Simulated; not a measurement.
# Frequency calculation of GaF

System: GaF.
Method: HF/3-21G, RHF.

The geometry was optimised with HF/3-21G. Figures and captions count atoms from 1; the log counts them from 0 in places.

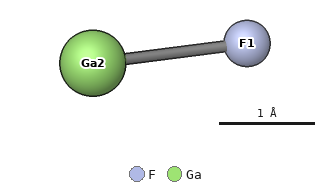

The structure as given in the input (ball-and-stick view, seen at a tilt; atoms are numbered from 1 in the order of the input). Sticks mark near contacts.

Key numbers:

| quantity | value |
| --- | --- |
| outcome | converged |
| total energy | −2012.820055 hartree |
| basis functions | 32 |
| largest force | 0.000 eV/Å |
| zero-point energy | 0.001836 hartree |
| dipole moment | 1.29 D |
| wavenumbers, lowest and highest | 806 cm⁻¹ |
| hardware | 1 thread of Arm Neoverse V1, 24 GiB of memory available, shared host |
| wall time | 1.9 s |
| peak memory | 0.082 GiB |

The input:
```yaml
crystal:
  periodic: [false, false, false]
  atoms:
    - {symbol: F, position_ang: [0.000000, 0.000000, 0.048023]}
    - {symbol: Ga, position_ang: [-0.000000, -0.000000, 1.751127]}
basis:
  gaussian:
    orbitals: 3-21G.json
hamiltonian:
  xc: hf
phonons:
  temperatures: {t_min: 298.15, t_max: 298.15, t_step: 1}
```

Launch command:
```bash
dft run job.yaml --threads 1 --pin off --max-ram 3480MiB --events-out events.jsonl --progress --plain --runs-dir runs
```

Log:
```
Functional definition: HF
  name "HF"
  exchange = exact_x
  correlation = 0
308 factors; integrals over basis functions are off by at most 2.3e-4 eV
mean field evaluation 1: about -54769.8200 eV, gradient 3.1e1 eV
mean field evaluation 2: about -54769.8501 eV, gradient 3.1e1 eV
mean field evaluation 4: about -54771.6079 eV, gradient 1.2e0 eV
mean field evaluation 8: about -54771.6240 eV, gradient 1.1e-4 eV
mean field -54771.62395825 eV, -2012.8200549254 hartree, gradient 8.1e-5 eV, S^2 0.000000; 0 other end points of the search recorded, 0 dependent functions left out
the calculation of the forces begins
reference -54771.62395825 eV, -2012.8200549254 hartree; 20, 20 occupied and 12, 12 virtual orbitals, 308 factors
these checks for a lower state are left out or cut short: stability, starts, cluster_reference, orbital_swaps, neighbouring_geometries, increment
308 factors; integrals over basis functions are off by at most 2.3e-4 eV
mean field evaluation 16: about -54771.6239 eV, gradient 7.0e-4 eV
mean field -54771.62395825 eV, -2012.8200549254 hartree, gradient 3.4e-6 eV, S^2 0.000000; 0 other end points of the search recorded, 0 dependent functions left out
the calculation of the forces begins
reference -54771.62395825 eV, -2012.8200549254 hartree; 20, 20 occupied and 12, 12 virtual orbitals, 308 factors
these checks for a lower state are left out or cut short: stability, starts, cluster_reference, orbital_swaps, neighbouring_geometries, increment
308 factors; integrals over basis functions are off by at most 2.3e-4 eV
mean field evaluation 32: about -54771.6240 eV, gradient 3.4e-6 eV
mean field -54771.62395825 eV, -2012.8200549254 hartree, gradient 3.4e-6 eV, S^2 0.000000; 0 other end points of the search recorded, 0 dependent functions left out
the calculation of the forces begins
reference -54771.62395825 eV, -2012.8200549254 hartree; 20, 20 occupied and 12, 12 virtual orbitals, 308 factors
these checks for a lower state are left out or cut short: stability, starts, cluster_reference, orbital_swaps, neighbouring_geometries, increment
308 factors; integrals over basis functions are off by at most 2.3e-4 eV
mean field -54771.62395825 eV, -2012.8200549254 hartree, gradient 3.4e-6 eV, S^2 0.000000; 0 other end points of the search recorded, 0 dependent functions left out
the calculation of the forces begins
reference -54771.62395825 eV, -2012.8200549254 hartree; 20, 20 occupied and 12, 12 virtual orbitals, 308 factors
these checks for a lower state are left out or cut short: stability, starts, cluster_reference, orbital_swaps, neighbouring_geometries, increment
308 factors; integrals over basis functions are off by at most 2.3e-4 eV
mean field -54771.62395825 eV, -2012.8200549254 hartree, gradient 3.4e-6 eV, S^2 0.000000; 0 other end points of the search recorded, 0 dependent functions left out
the calculation of the forces begins
reference -54771.62395825 eV, -2012.8200549254 hartree; 20, 20 occupied and 12, 12 virtual orbitals, 308 factors
these checks for a lower state are left out or cut short: stability, starts, cluster_reference, orbital_swaps, neighbouring_geometries, increment
308 factors; integrals over basis functions are off by at most 2.3e-4 eV
mean field -54771.62384642 eV, -2012.8200508158 hartree, gradient 3.4e-6 eV, S^2 0.000000; 0 other end points of the search recorded, 0 dependent functions left out
the calculation of the forces begins
reference -54771.62384642 eV, -2012.8200508158 hartree; 20, 20 occupied and 12, 12 virtual orbitals, 308 factors
these checks for a lower state are left out or cut short: stability, starts, cluster_reference, orbital_swaps, neighbouring_geometries, increment
308 factors; integrals over basis functions are off by at most 2.3e-4 eV
mean field evaluation 64: about -54771.6238 eV, gradient 1.4e-1 eV
mean field -54771.62384714 eV, -2012.8200508423 hartree, gradient 8.8e-6 eV, S^2 0.000000; 0 other end points of the search recorded, 0 dependent functions left out
the calculation of the forces begins
reference -54771.62384714 eV, -2012.8200508423 hartree; 20, 20 occupied and 12, 12 virtual orbitals, 308 factors
these checks for a lower state are left out or cut short: stability, starts, cluster_reference, orbital_swaps, neighbouring_geometries, increment
308 factors; integrals over basis functions are off by at most 2.3e-4 eV
mean field -54771.62395825 eV, -2012.8200549254 hartree, gradient 3.4e-6 eV, S^2 0.000000; 0 other end points of the search recorded, 0 dependent functions left out
the calculation of the forces begins
reference -54771.62395825 eV, -2012.8200549254 hartree; 20, 20 occupied and 12, 12 virtual orbitals, 308 factors
these checks for a lower state are left out or cut short: stability, starts, cluster_reference, orbital_swaps, neighbouring_geometries, increment
308 factors; integrals over basis functions are off by at most 2.3e-4 eV
mean field -54771.62395825 eV, -2012.8200549254 hartree, gradient 3.4e-6 eV, S^2 0.000000; 0 other end points of the search recorded, 0 dependent functions left out
the calculation of the forces begins
reference -54771.62395825 eV, -2012.8200549254 hartree; 20, 20 occupied and 12, 12 virtual orbitals, 308 factors
these checks for a lower state are left out or cut short: stability, starts, cluster_reference, orbital_swaps, neighbouring_geometries, increment
308 factors; integrals over basis functions are off by at most 2.3e-4 eV
mean field evaluation 96: about -54771.6240 eV, gradient 2.0e-4 eV
mean field -54771.62395825 eV, -2012.8200549254 hartree, gradient 3.4e-6 eV, S^2 0.000000; 0 other end points of the search recorded, 0 dependent functions left out
the calculation of the forces begins
reference -54771.62395825 eV, -2012.8200549254 hartree; 20, 20 occupied and 12, 12 virtual orbitals, 308 factors
these checks for a lower state are left out or cut short: stability, starts, cluster_reference, orbital_swaps, neighbouring_geometries, increment
308 factors; integrals over basis functions are off by at most 2.3e-4 eV
mean field -54771.62395825 eV, -2012.8200549254 hartree, gradient 3.4e-6 eV, S^2 0.000000; 0 other end points of the search recorded, 0 dependent functions left out
the calculation of the forces begins
reference -54771.62395825 eV, -2012.8200549254 hartree; 20, 20 occupied and 12, 12 virtual orbitals, 308 factors
these checks for a lower state are left out or cut short: stability, starts, cluster_reference, orbital_swaps, neighbouring_geometries, increment
308 factors; integrals over basis functions are off by at most 2.3e-4 eV
mean field -54771.62384714 eV, -2012.8200508423 hartree, gradient 8.8e-6 eV, S^2 0.000000; 0 other end points of the search recorded, 0 dependent functions left out
the calculation of the forces begins
reference -54771.62384714 eV, -2012.8200508423 hartree; 20, 20 occupied and 12, 12 virtual orbitals, 308 factors
these checks for a lower state are left out or cut short: stability, starts, cluster_reference, orbital_swaps, neighbouring_geometries, increment
308 factors; integrals over basis functions are off by at most 2.3e-4 eV
mean field -54771.62384642 eV, -2012.8200508158 hartree, gradient 3.4e-6 eV, S^2 0.000000; 0 other end points of the search recorded, 0 dependent functions left out
the calculation of the forces begins
reference -54771.62384642 eV, -2012.8200508158 hartree; 20, 20 occupied and 12, 12 virtual orbitals, 308 factors
Total energy: -54771.62395825 eV, -2012.8200549254 hartree
Atom 0 at     0.000000     0.000000     0.048023 Å, force     0.000000     0.000000     0.000069 eV/Å
Atom 1 at     0.000000     0.000000     1.751127 Å, force    -0.000000    -0.000000    -0.000069 eV/Å
Dipole moment:    -0.000000    -0.000000     0.267753 e Å
Vibrations: 806.04 cm⁻¹, zero-point energy 0.049968 eV
```

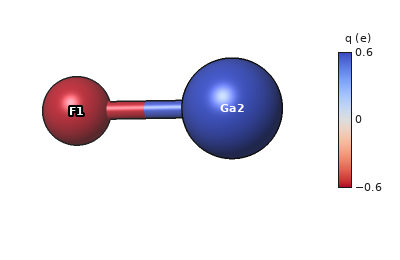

Mulliken charges, as the colour of each atom (ball-and-stick view, seen at an oblique angle; atoms are numbered from 1 in the order of the input). By element: F −0.57 and Ga +0.57 e.
